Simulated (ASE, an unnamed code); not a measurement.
C(100)/Li2S(111) interface: Lowdin charge (valence less population).

Method: Kohn-Sham DFT, RPBE, PAW (set soft_2), plane waves (unnamed code). Run with cutoff 420 eV, 1×2×1 k-mesh, Gaussian occupations, smearing width 0.05 eV, threads 4, repeats 1×1×1. The program's warnings: slots ram shed. 3 levels are partly filled, by over 2 % (on the run's k-points): no clear gap opens at this level. Levels of broken or missing bonds inside a gap of the host would look the same. The host structure and its lattice constant were typed by rule, without a check against the phase diagram.

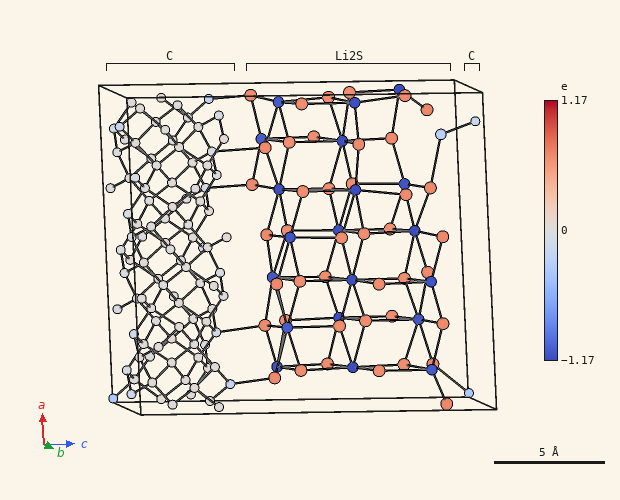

Atoms coloured by Lowdin charge (valence less population). Some periodic images of atoms are drawn too.

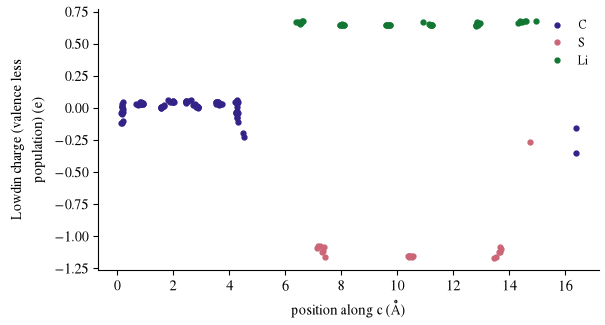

Lowdin charge (valence less population) along the cell.

Q: What does this show?

Electrons move towards the most electronegative element, S, which turns negative. Of the Lowdin charge (valence less population) by atom, the largest in size is -1.17 e, on S157; means by element: C 0.01, S -1.09, Li 0.66.

These charges lack the spilled electrons, 0.032 e an atom on average. Lowdin charge (valence less population) by element, in e:

```tsv
element	atoms	mean	spread (r.m.s.)	least	largest
C	96	0.01	0.07	-0.36	0.06
S	21	-1.09	0.19	-1.17	-0.26
Li	42	0.66	0.01	0.64	0.68
```

The atoms farthest from the mean of their element:

```tsv
atom	x, y, z (Å)	Lowdin charge (valence less population) (e)
S112	11.36, 4.78, 14.73	-0.26
C1	0.17, 0.08, 16.37	-0.36
C60	13.56, 2.30, 4.52	-0.23
C24	0.03, 4.57, 4.51	-0.19
C85	11.96, 4.67, 16.37	-0.16
C19	-0.15, 3.19, 0.17	-0.12
C43	2.40, 4.57, 0.15	-0.12
C84	7.01, 0.38, 4.31	-0.11
```

Measured cost of this study's runs, whether or not they are used above (Li14C32S7, 159 atoms), on shared hosts:

| program | run | level | k-mesh | cutoff | hardware | runs | wall time |
| --- | --- | --- | --- | --- | --- | --- | --- |
| ASE | building the cell | – | – | – | 1 thread of Intel Xeon at 2.80GHz (Skylake/Cascade Lake) | 1 | 1.1 s |
| unnamed code | SCF and DOS | RPBE | 1×2×1 | 420 eV | 4 threads of Intel Xeon 6975P-C (Granite Rapids) | 2 | 74 s to 1.7 min each |
| unnamed code | relaxation of atoms | RPBE | 1×2×1 | 420 eV | 4 threads of Intel Xeon 6975P-C (Granite Rapids) | 1 | 15 min |

[Logs are printed without paths, hosts, clocks, repeated set-up lines and the standing remarks that a program may print on its own settings, such as how far it seeks lower states.]

[Hosts, paths, dates, database ids (printed as entryN), source tags and the programs' standing remarks are cut or masked in the printed files.]
